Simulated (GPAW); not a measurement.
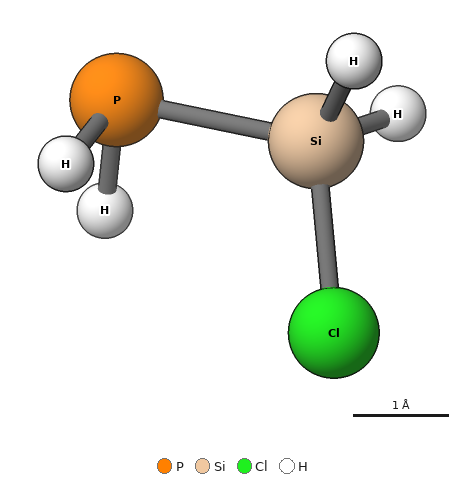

Fig. 1: The structure as given in the input (ball-and-stick view, seen at a tilt). Bond lengths as drawn: Cl–Si 2.09 Å, H–P 1.45 Å, H–Si 1.47 Å and P–Si 2.21 Å.

# Run report: SiPH$_{4}$Cl, property calculation

System: SiPH$_{4}$Cl, SMILES P[SiH2]Cl.
Method: WC/sz(dzp), RKS, scalar-relativistic datasets (GPAW 26.7.0).

The geometry comes from this level: UFF from SMILES.

**Log**
```
Energy = -20.60840 eV
Forces (eV/Ang)
P     2.4588   -3.3980    2.1808
Si   -0.0506    0.7589   -0.3704
Cl   -0.9390    2.3148   -1.3041
H     0.6202    0.8511   -2.1895
H    -0.0876    2.2804    0.8290
H    -0.4957   -2.3848   -1.6699
H    -1.4812   -0.3977    2.5149
Dipole: 0.374 D
HOMO = -7.248 eV
LUMO                    -1.994 eV
Gap                     5.254 eV
GGA_X_OPTX+GGA_C_LYP                 -54.6508 eV
HCTH407                              -57.9347 eV
LDA                                   52.6588 eV
GGA_X_SOGGA11+GGA_C_SOGGA11          -54.0172 eV
GGA_X_N12+GGA_C_N12                  -51.9877 eV
GGA_X_PBEINT+GGA_C_PBEINT              4.6446 eV
RPBE                                 -51.9371 eV
LDA_X+LDA_C_VWN                       52.2192 eV
BLYP                                 -54.2723 eV
```

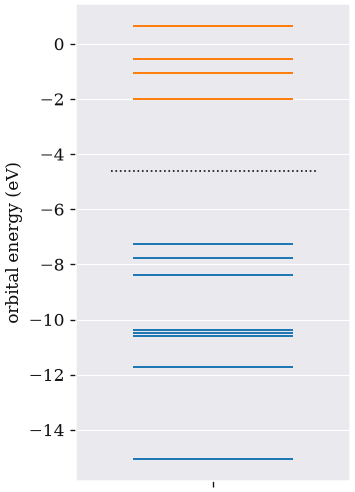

Fig. 2: Orbital energies near the frontier; the dotted line parts filled from empty levels, and levels within 0.02 eV of each other stand side by side. Highest filled −7.25 eV, lowest empty −1.99 eV, 5.26 eV apart.

This output came from the following input.

**Input (clh4psi_sp.py)**
```python
import numpy as np
from ase import Atoms
from ase.io import write
from ase.units import Debye
from gpaw import GPAW, setup_paths
from gpaw.atom.configurations import parameters
from gpaw.atom.generator import Generator
from gpaw.utilities.adjust_cell import adjust_cell
from rdkit import Chem
from rdkit.Chem import AllChem

# Atomic positions
rd = Chem.AddHs(Chem.MolFromSmiles('P[SiH2]Cl'))
AllChem.EmbedMolecule(rd, randomSeed=198)
AllChem.UFFOptimizeMolecule(rd)
system = Atoms([a.GetSymbol() for a in rd.GetAtoms()], positions=rd.GetConformer().GetPositions())
write('start.xyz', system)
adjust_cell(system, 5.0, h=0.2)

# No datasets are shipped for this functional: make them
for symbol in ['Cl', 'H', 'P', 'Si']:
    Generator(symbol, xcname='WC', scalarrel=True, nofiles=True, txt=None).run(**parameters[symbol])
setup_paths.insert(0, '.')

# GPAW settings
calculator = GPAW(mode='lcao',
                  basis='sz(dzp)',
                  poissonsolver={'name': 'fast'},
                  maxiter=150,
                  xc='WC',
                  h=0.2,
                  txt='clh4psi.txt')
system.calc = calculator

energy = system.get_potential_energy()
print(f'Energy = {energy:.5f} eV')
forces = system.get_forces()
print('Forces (eV/Ang)')
for symbol, f in zip(system.symbols, forces):
    print(f'{symbol:2} {f[0]:9.4f} {f[1]:9.4f} {f[2]:9.4f}')
dipole = system.get_dipole_moment() / Debye
print(f'Dipole: {np.linalg.norm(dipole):.3f} D')
homo, lumo = calculator.get_homo_lumo()
print(f'HOMO = {homo:.3f} eV')
print(f'LUMO                    {lumo:.3f} eV')
print(f'Gap                     {lumo - homo:.3f} eV')

# Other functionals on this density
nsc = {}
for xc in ['GGA_X_OPTX+GGA_C_LYP', 'HCTH407', 'LDA', 'GGA_X_SOGGA11+GGA_C_SOGGA11', 'GGA_X_N12+GGA_C_N12', 'GGA_X_PBEINT+GGA_C_PBEINT', 'RPBE', 'LDA_X+LDA_C_VWN', 'BLYP']:
    nsc[xc] = energy + calculator.get_xc_difference(xc)
    print(f'{xc:32} {nsc[xc]:12.4f} eV')
```

Launch command:
```bash
python3 -u clh4psi_sp.py | tee clh4psi_sp.out
```

**Results in brief**

```csv
quantity,value
outcome,converged
energy relative to the program's reference atoms,−20.6084 eV
basis functions,16
largest force,4.727 eV/Å
HOMO,−7.25 eV
LUMO,−1.99 eV
dipole moment,0.37 D
hardware,"1 thread of Arm Neoverse V1, 24 GiB of memory available, shared host"
wall time,20 s
peak memory,0.74 GiB
```

**Remarks**

Further notes kept with the run: datasets made with stock radii, not tested.
